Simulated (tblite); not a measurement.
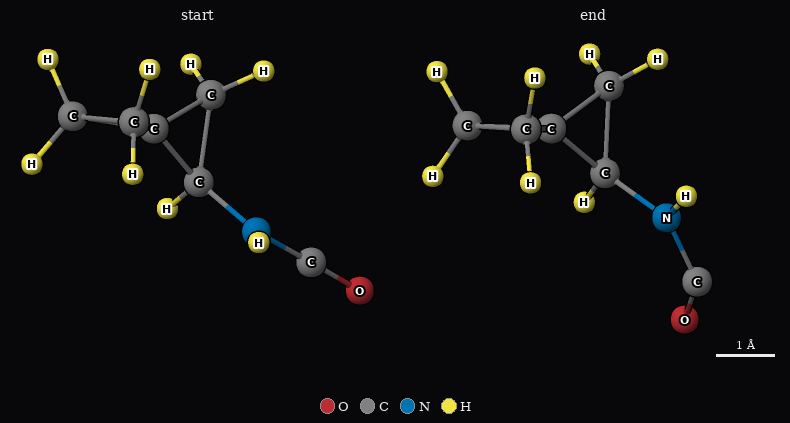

The structure of C$_{6}$H$_{8}$NO (multiplicity 2) before (left) and after (right) a relaxation, at one scale.

The picture is a ball-and-stick view, seen from a free direction.

Theory: tblite, GFN2-xTB geometry optimisation, gas phase. 

Q: Describe what moved and what it gained.

A: The atom that moves furthest after the best rigid fit is the O atom (1.31 Å). Largest moves by element: O 1.31 Å, H 0.98 Å, C 0.48 Å, N 0.36 Å. Among the contacts that change: C–N 1.419 → 1.450 Å, C–C 1.449 → 1.480 Å, C–C 1.536 → 1.512 Å, C–H 1.104 → 1.082 Å. Among the angles between lasting bonds that change: O–C–N 179.2° → 133.2°, C–N–H 121.0° → 115.3°, C–C–H 115.7° → 120.6°. Groups turn about C–N by about 50°. After 113 geometry steps the energy has fallen by 0.853 eV.

The GFN2-xTB geometry optimisation behind this (16 atoms in its input) took 0.65 s of wall time on one thread of Arm Neoverse V1, with a peak memory of 0.18 GiB. The host was shared, so the time is rough.
